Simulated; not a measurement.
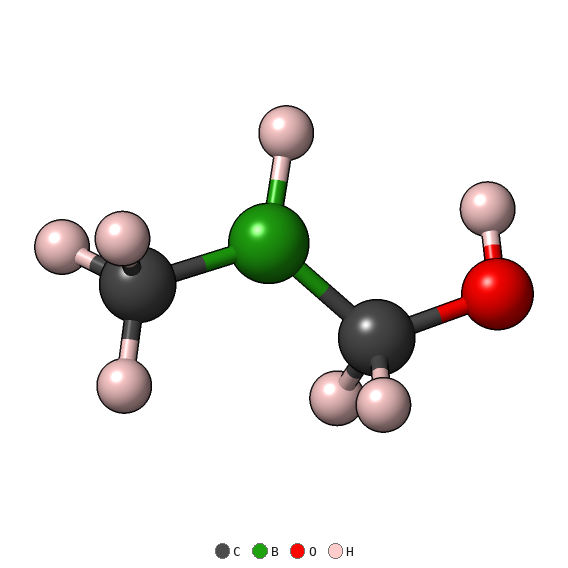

The picture comes from a calculation with the program.

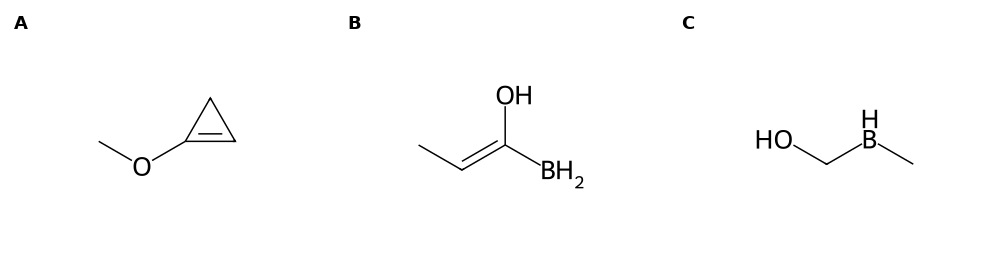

Question: The first picture shows one of the molecules drawn in the second. Which?

Answer: C, `CBCO`.

Time and hardware: 3 timed runs behind this needed 17 to 96 s of wall time each, on 2 to 4 threads of Arm Neoverse V1 or Arm Neoverse V2. Shared hosts; development build.
